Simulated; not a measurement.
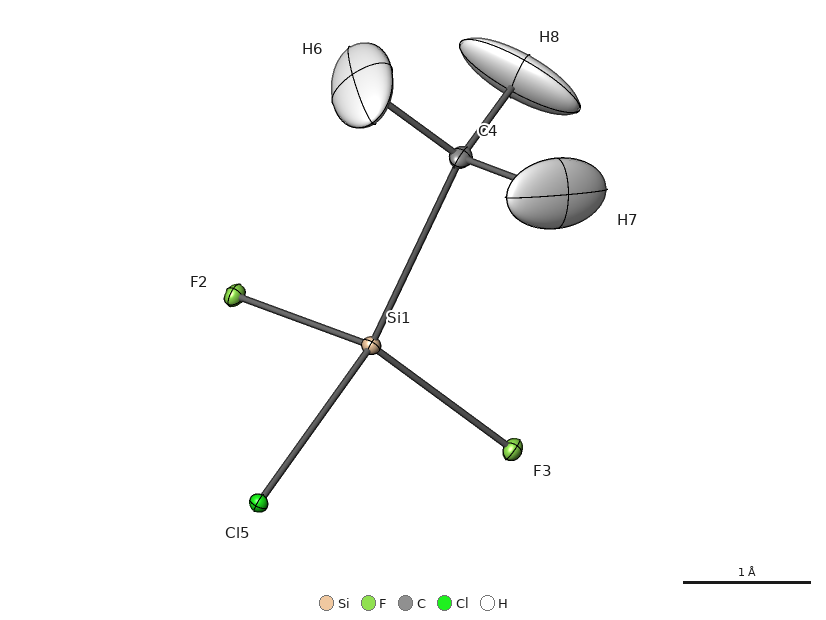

Displacement ellipsoids at the 50 % level, from the internal vibrations of the free molecule (harmonic, no overall translation or rotation; no half-axis is drawn under 0.075 Å). Vibrations computed with RKS PBE0-D4/def2-TZVP. Temperature: 298 K.

List U_eq and the three principal root-mean-square amplitudes for each kind of atom.

```json
{"atom": "Si1", "U_eq (Å²)": "0.0012", "rms amplitudes (Å)": "0.031, 0.035, 0.037"}
{"atom": "F2, F3", "U_eq (Å²)": "0.0030", "rms amplitudes (Å)": "0.039, 0.054, 0.066"}
{"atom": "C4", "U_eq (Å²)": "0.0039", "rms amplitudes (Å)": "0.047, 0.057, 0.080"}
{"atom": "Cl5", "U_eq (Å²)": "0.0012", "rms amplitudes (Å)": "0.032, 0.033, 0.038"}
{"atom": "H6, H7", "U_eq (Å²)": "0.0563", "rms amplitudes (Å)": "0.087, 0.180, 0.359"}
{"atom": "H8", "U_eq (Å²)": "0.0552", "rms amplitudes (Å)": "0.096, 0.183, 0.350"}
```

Timing: the PBE0-D4/def2-TZVP vibrational analysis behind this (8 atoms in its input) took 31 s of wall time on one NVIDIA H100 GPU, with 4 threads of AMD EPYC 7R13. The host and GPU were shared with other jobs. The program was a development build.
